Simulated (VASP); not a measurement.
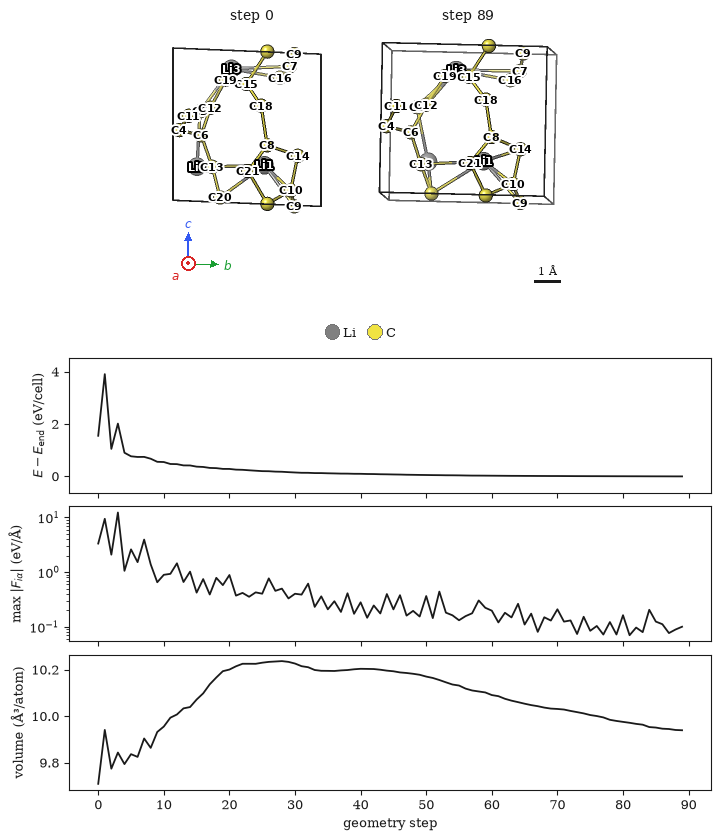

First and last geometry of a relaxation of an amorphous cell of composition LiC6, with the history of the run. Style: ball-and-stick. Shown: the cell of the calculation, reduced to other axes, along the a axis. Lengths and directions refer to the drawn axes.

The run lets cell and atoms move.

These are results of Kohn-Sham DFT of a periodic cell, PBE, VASP PAW PBE potentials, recommended (VASP), not measurements.

Input
```
  PREC = Accurate
  ENCUT = 600
  EDIFF = 1E-6
  ISMEAR = 0
  SIGMA = 0.1
  LREAL = Auto
  LASPH = True
  NELM = 100
  ALGO = Normal
  ISIF = 3
  LWAVE = False
  LCHARG = False
  GGA = PE
  IBRION = 2
  NSW = 90
  EDIFFG = -0.04
  ISYM = 0
```

Command:
```bash
cat potpaw_PBE.64/Li_sv/POTCAR potpaw_PBE.64/C/POTCAR > POTCAR
mpirun -np 1 vasp_std > vasp.out
```

Did the run converge, and what did it change?

The relaxation stopped without meeting its thresholds, so the last structure isn't shown to be converged. After 89 geometry steps the energy has fallen by 1.552 eV per cell of the calculation. The largest force component goes from 3.3 to 0.1 eV/Å. Pressure: 2.72 GPa at the start and 0.05 GPa at the end. The largest move relative to the cell is that of a Li atom, 0.52 Å along [0 2 1]. Largest moves by element: Li 0.52 Å, C 0.46 Å. The drawn cell changes as follows: a 5.830 → 5.511 Å (−5.5 %), b 5.840 → 6.514 Å (+11.5 %), c 6.021 → 5.895 Å (−2.1 %), α 92.2° → 90.1°, β 95.1° → 88.4°, γ 91.9° → 99.3°; the volume changes by +2.4 %. Near-neighbour distances that change, for instance: C–Li 3.070 → 2.405 Å, C–Li 2.336 → 2.715 Å, C–Li 2.918 → 2.559 Å, C–Li 2.622 → 2.288 Å. Bond angles that change, for instance: Li–C–C 111.5° → 139.7°, C–C–C 164.3° → 138.5°, Li–C–Li 136.9° → 114.6°. At step 1 the optimiser overshot: the energy rose above the start, and later steps came back.

Limits of the set-up: the periodic images lie only 5.8 Å apart, so the values are limited by the cell's size.

The PBE cell relaxation behind this (21 atoms in its input) lasted 30 min of wall time on one MPI rank of Intel Xeon 6975P-C (Granite Rapids). The host was shared with other jobs.
